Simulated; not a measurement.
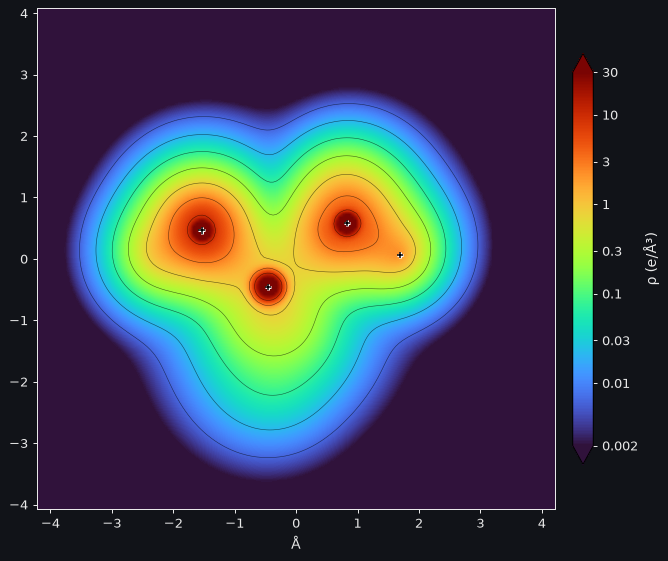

The total electron density on a plane through atoms (crosses mark nuclei in the plane).

Level of theory: RKS PBE0-D4/def2-TZVPP.

Candidates:
A. BH6NO2S
B. C2H7InO
C. Cl2FHSi···NH3

Which candidate gave the map?

Answer. Candidate A: BH6NO2S on the plane of atoms N2, B1 and O3, which holds B, N, O and H. B–O (1.42 Å): ρ is about 1.9 e/Å³ halfway. B–N (1.65 Å): the density is about 1.2 e/Å³ at the midpoint.

Time and hardware: 3 timed runs behind this (PBE0-D4/def2-TZVPP; inputs of 9 to 11 atoms) took 1.6 to 1.9 s of wall time each, on 8 threads of Arm Neoverse V1. The hosts were shared, and the program was a development build.
